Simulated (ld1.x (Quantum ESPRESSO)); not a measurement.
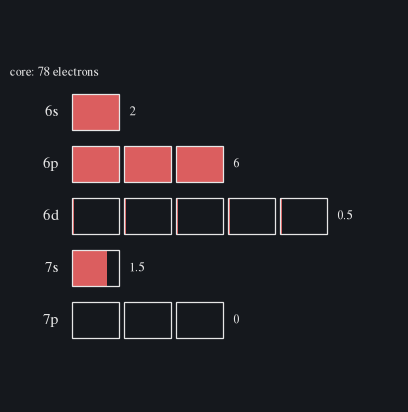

Fig. 1: The valence shells of the reference configuration: a box for each of the 2l + 1 orbitals, shaded by the share of the shell that is filled, with the electron count at the right.

**Ra: pseudopotential generation**

- system: radium (Ra, Z = 88), core [Xe] 4f14 5d10, reference valence 6s2 6p6 6d0.5 7s1.5 7p0, valence charge 10.
- method: ultrasoft potential, LDA (PZ), fully relativistic, made with ld1.x (Quantum ESPRESSO) 7.5

The input:
```
 &input
   title='Ra', zed=88., rel=2, dft='PZ', iswitch=3,
   config='[Rn] 6d0.5 7s1.5 7p0', rel_dist='average',
   nld=5, rlderiv=5.00, eminld=-5.0, emaxld=5.0, deld=0.02
 /
 &inputp
   pseudotype=3, tm=.true., lloc=-1, rcloc=4.10,
   nlcc=.true.,
   which_augfun='PSQ', rmatch_augfun=2.10,
   file_pseudopw='Ra.UPF', file_wfcaegen='ae.wfc', file_wfcncgen='nc.wfc', file_beta='beta', file_chi='chi', file_wfcusgen='us.wfc'
 /
6
6S  1  0   2.00   0.00  2.10  2.40  0.0
7S  2  0   1.50   0.00  2.10  2.40  0.0
6P  2  1   6.00   0.00  2.95  3.80  0.0
7P  3  1   0.00   0.00  2.95  3.80  0.0
6D  3  2   0.50   0.00  4.10  4.60  0.0
6D  3  2   0.00   4.00  4.10  4.60  0.0
 &test
   configts(1)='6s2 6p6 6d0.5 7s1.5 7p0'
 /
```

Run as:
```bash
ld1.x < Ra.in > Ra.out
```

The program's output:
```
     Program LD1 v.7.5
 classical turning point too close to mesh           7           0          -1
 classical turning point too close to mesh           7           1           1
 classical turning point too close to mesh           7           1          -2
     --------------------------- All-electron run ----------------------------

     Ra
     dirac relativistic calculation

     atomic number is 88.00
     dft =PZ   lsd =0 sic =0 latt =0  beta=0.20 tr2=1.0E-14
     Exchange-correlation= PZ
                           (   1   1   0   0   0   0   0)
     mesh =1287 r(mesh) =  99.25211 a.u. xmin = -7.00 dx = 0.01250
     1 Ry =  13.60569312 eV, c = 137.03599908

     n l j   nl                  e(Ry)          e(Ha)          e(eV)
     Spin orbit split results
     1 0 0.5 1S 1( 2.00)     -7639.7835     -3819.8917   -103944.5495
     2 0 0.5 2S 1( 2.00)     -1402.6151      -701.3076    -19083.5507
     2 1 0.5 2P 1( 2.00)     -1350.6209      -675.3105    -18376.1336
     2 1 1.5 2P 1( 4.00)     -1124.7242      -562.3621    -15302.6519
     3 0 0.5 3S 1( 2.00)      -347.7962      -173.8981     -4732.0082
     3 1 0.5 3P 1( 2.00)      -324.2013      -162.1007     -4410.9841
     3 1 1.5 3P 1( 4.00)      -272.7872      -136.3936     -3711.4585
     4 0 0.5 4S 1( 2.00)       -85.2232       -42.6116     -1159.5206
     4 1 0.5 4P 1( 2.00)       -74.7576       -37.3788     -1017.1284
     4 1 1.5 4P 1( 4.00)       -61.6491       -30.8246      -838.7793
     3 2 1.5 3D 1( 4.00)      -234.7780      -117.3890     -3194.3175
     3 2 2.5 3D 1( 6.00)      -224.1135      -112.0568     -3049.2200
     5 0 0.5 5S 1( 2.00)       -17.7247        -8.8623      -241.1562
     5 1 0.5 5P 1( 2.00)       -13.8252        -6.9126      -188.1021
     5 1 1.5 5P 1( 4.00)       -10.9291        -5.4646      -148.6982
     4 2 1.5 4D 1( 4.00)       -44.7938       -22.3969      -609.4502
     4 2 2.5 4D 1( 6.00)       -42.3597       -21.1798      -576.3325
     6 0 0.5 6S 1( 2.00)        -2.5495        -1.2748       -34.6877
     5 2 1.5 5D 1( 4.00)        -5.2843        -2.6422       -71.8968
     5 2 2.5 5D 1( 6.00)        -4.8743        -2.4371       -66.3178
     4 3 2.5 4F 1( 6.00)       -20.2716       -10.1358      -275.8089
     4 3 3.5 4F 1( 8.00)       -19.6663        -9.8332      -267.5740
     6 1 0.5 6P 1( 2.00)        -1.5180        -0.7590       -20.6528
     6 1 1.5 6P 1( 4.00)        -1.1007        -0.5503       -14.9757
     6 2 1.5 6D 1( 0.20)        -0.1079        -0.0539        -1.4677
     6 2 2.5 6D 1( 0.30)        -0.0911        -0.0455        -1.2390
     7 0 0.5 7S 1( 1.50)        -0.2453        -0.1227        -3.3375
     7 1 0.5 7P 1( 0.00)        -0.0978        -0.0489        -1.3309
     7 1 1.5 7P 1( 0.00)        -0.0696        -0.0348        -0.9475
     Averaged results
     1 0     1S 1( 2.00)     -7639.7835     -3819.8917   -103944.5495
     2 0     2S 1( 2.00)     -1402.6151      -701.3076    -19083.5507
     2 1     2P 1( 6.00)     -1200.0231      -600.0115    -16327.1458
     3 0     3S 1( 2.00)      -347.7962      -173.8981     -4732.0082
     3 1     3P 1( 6.00)      -289.9252      -144.9626     -3944.6337
     4 0     4S 1( 2.00)       -85.2232       -42.6116     -1159.5206
     4 1     4P 1( 6.00)       -66.0186       -33.0093      -898.2290
     3 2     3D 1(10.00)      -228.3793      -114.1897     -3107.2590
     5 0     5S 1( 2.00)       -17.7247        -8.8623      -241.1562
     5 1     5P 1( 6.00)       -11.8945        -5.9472      -161.8328
     4 2     4D 1(10.00)       -43.3333       -21.6667      -589.5796
     6 0     6S 1( 2.00)        -2.5495        -1.2748       -34.6877
     5 2     5D 1(10.00)        -5.0383        -2.5191       -68.5494
     4 3     4F 1(14.00)       -19.9257        -9.9629      -271.1032
     6 1     6P 1( 6.00)        -1.2398        -0.6199       -16.8680
     6 2     6D 1( 0.50)        -0.0978        -0.0489        -1.3305
     7 0     7S 1( 1.50)        -0.2453        -0.1227        -3.3375
     7 1     7P 1( 0.00)        -0.0790        -0.0395        -1.0753

     final scf error:  5.3E-15 reached in  34 iterations

     Etot =  -50074.724505 Ry,  -25037.362253 Ha, -681301.334837 eV

     Ekin =   60051.505226 Ry,   30025.752613 Ha,  817042.351682 eV
     Encl = -128171.858491 Ry,  -64085.929246 Ha,-1743866.973636 eV
     Eh   =   18903.103828 Ry,    9451.551914 Ha,  257189.829755 eV
     Exc  =    -857.475068 Ry,    -428.737534 Ha,  -11666.542638 eV

     normalization and overlap integrals

     s(1S/1S) =  1.000000  <r> =   0.0146  <r2> =    0.0003  r(max) =   0.0087
     s(2S/2S) =  1.000000  <r> =   0.0604  <r2> =    0.0044  r(max) =   0.0516
     s(2P/2P) =  1.000000  <r> =   0.0492  <r2> =    0.0031  r(max) =   0.0382
     s(2P/2P) =  1.000000  <r> =   0.0589  <r2> =    0.0042  r(max) =   0.0461
     s(3S/3S) =  1.000000  <r> =   0.1573  <r2> =    0.0284  r(max) =   0.1455
     s(3P/3P) =  1.000000  <r> =   0.1481  <r2> =    0.0257  r(max) =   0.1350
     s(3P/3P) =  1.000000  <r> =   0.1656  <r2> =    0.0319  r(max) =   0.1530
     s(4S/4S) =  1.000000  <r> =   0.3438  <r2> =    0.1336  r(max) =   0.3280
     s(4P/4P) =  1.000000  <r> =   0.3431  <r2> =    0.1341  r(max) =   0.3239
     s(4P/4P) =  1.000000  <r> =   0.3789  <r2> =    0.1631  r(max) =   0.3580
     s(3D/3D) =  1.000000  <r> =   0.1432  <r2> =    0.0241  r(max) =   0.1177
     s(3D/3D) =  1.000000  <r> =   0.1484  <r2> =    0.0257  r(max) =   0.1222
     s(5S/5S) =  1.000000  <r> =   0.7318  <r2> =    0.5991  r(max) =   0.6857
     s(5P/5P) =  1.000000  <r> =   0.7675  <r2> =    0.6621  r(max) =   0.7119
     s(5P/5P) =  1.000000  <r> =   0.8496  <r2> =    0.8111  r(max) =   0.7868
     s(4D/4D) =  1.000000  <r> =   0.3781  <r2> =    0.1649  r(max) =   0.3448
     s(4D/4D) =  1.000000  <r> =   0.3891  <r2> =    0.1744  r(max) =   0.3535
     s(6S/6S) =  1.000000  <r> =   1.6758  <r2> =    3.1441  r(max) =   1.5260
     s(5D/5D) =  1.000000  <r> =   0.9795  <r2> =    1.0934  r(max) =   0.8695
     s(5D/5D) =  1.000000  <r> =   1.0108  <r2> =    1.1649  r(max) =   0.8915
     s(4F/4F) =  1.000000  <r> =   0.3851  <r2> =    0.1749  r(max) =   0.3043
     s(4F/4F) =  1.000000  <r> =   0.3907  <r2> =    0.1800  r(max) =   0.3081
     s(6P/6P) =  1.000000  <r> =   1.9165  <r2> =    4.1466  r(max) =   1.6865
     s(6P/6P) =  1.000000  <r> =   2.1839  <r2> =    5.3986  r(max) =   1.8873
     s(6D/6D) =  1.000000  <r> =   4.1804  <r2> =   21.2401  r(max) =   2.9972
     s(6D/6D) =  1.000000  <r> =   4.4616  <r2> =   24.2314  r(max) =   3.1508
     s(7S/7S) =  1.000000  <r> =   4.7291  <r2> =   25.2916  r(max) =   4.0457
     s(7P/7P) =  1.000000  <r> =   6.2929  <r2> =   45.1760  r(max) =   5.2602
     s(7P/7P) =  1.000000  <r> =   7.1670  <r2> =   58.5840  r(max) =   6.0355

     ------------------------ End of All-electron run ------------------------

     --------------------- Generating US pseudopotential ---------------------

      Generating local potential from pseudized AE potential:
      Matching radius rcloc =   4.1000

      Local pseudo, rcloc= 4.148 Estimated cut-off energy=     3.71 Ry

      Computing core charge for nlcc:

       r > 1.35 : true rho core
       r < 1.35 : rho core = a sin(br)/r    a=  12.00  b=   2.00

      Integrated core pseudo-charge :  10.39

     Fully relativistic calculation: |psi|^2

     Wfc 6S LC norm =  0.99978129 SC norm =  0.00021871 missing  0.00000000

     Wfc 7S LC norm =  0.99997405 SC norm =  0.00002520 missing  0.00000075

     Wfc 6P LC norm =  0.99983373 SC norm =  0.00016627 missing  0.00000000

     Wfc 6P LC norm =  0.99987181 SC norm =  0.00012817 missing  0.00000002

     Wfc 7P LC norm =  0.99998624 SC norm =  0.00001368 missing  0.00000008

     Wfc 7P LC norm =  0.99998924 SC norm =  0.00000944 missing  0.00000132

     Wfc 6D LC norm =  0.99996557 SC norm =  0.00003441 missing  0.00000001

     Wfc 6D LC norm =  0.99997012 SC norm =  0.00002851 missing  0.00000137
      Wfc-us  6S rcutus= 2.393  Estimated cut-off energy=     9.39 Ry
      Wfc-us  7S rcutus= 2.393  Estimated cut-off energy=    18.08 Ry
      Wfc-us  6P rcutus= 3.753  Estimated cut-off energy=     6.34 Ry
      Wfc-us  6P rcutus= 3.753  Estimated cut-off energy=     6.17 Ry
      Wfc-us  7P rcutus= 3.753  Estimated cut-off energy=    11.86 Ry
      Wfc-us  7P rcutus= 3.753  Estimated cut-off energy=    11.53 Ry
      Wfc-us  6D rcutus= 4.584  Estimated cut-off energy=     5.46 Ry
      Wfc-us  6D rcutus= 4.584  Estimated cut-off energy=     5.43 Ry
      Wfc-us  6D rcutus= 4.584  Estimated cut-off energy=     5.27 Ry
      Wfc-us  6D rcutus= 4.584  Estimated cut-off energy=     5.08 Ry

     Q pseudized with Bessel functions
     Expected ecutrho=      80.8055 due to l1=  2   l2=  2

 %%%%%%%%%%%%%%%%%%%%%%%%%%%%%%%%%%%%%%%%%%%%%%%%%%%%%%%%%%%%%%%%%%%%%%%%%%%%%%
     Error in routine chargeps (1):
     negative rho
 %%%%%%%%%%%%%%%%%%%%%%%%%%%%%%%%%%%%%%%%%%%%%%%%%%%%%%%%%%%%%%%%%%%%%%%%%%%%%%

     stopping ...
```

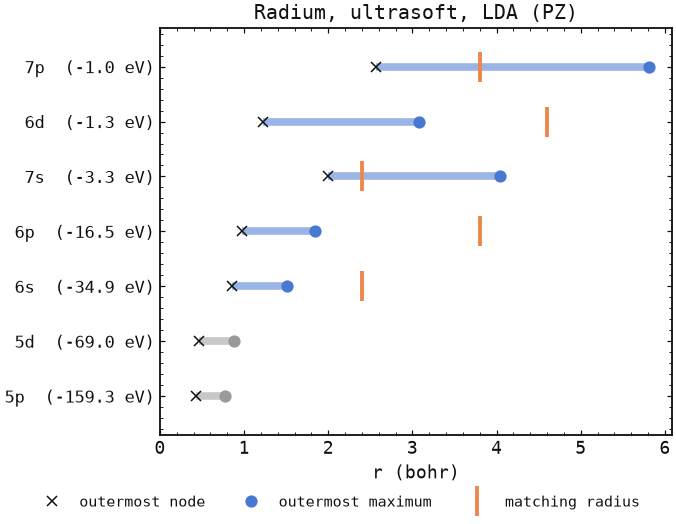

Fig. 2: Outer shells of the all-electron reference atom: each bar runs from the outermost node (or the nucleus) to the outermost maximum of u(r); the tick is the radius chosen for the pseudo-wave. Shells without a tick have no pseudo-wave of their own. Levels, nodes and maxima are from ld1.x, scalar-relativistic.

- Radii against the shells: 6s: 2.40 bohr, outside the maximum; 6p: 3.80 bohr, outside the maximum; 7s: 2.40 bohr, between node and maximum; 6d: 4.60 bohr, outside the maximum; 7p: 3.80 bohr, between node and maximum.

Outcome:

- outcome: ended with an error
- hardware: 1 CPU thread, shared host

Diagnosis:

The generator stopped with the message “chargeps: negative rho”. In words: the spherical valence density built from the smooth waves and the augmentation charge turned negative at some radius.

Timing: the calculation behind this lasted 0.21 s of wall time on one thread (processor not recorded).
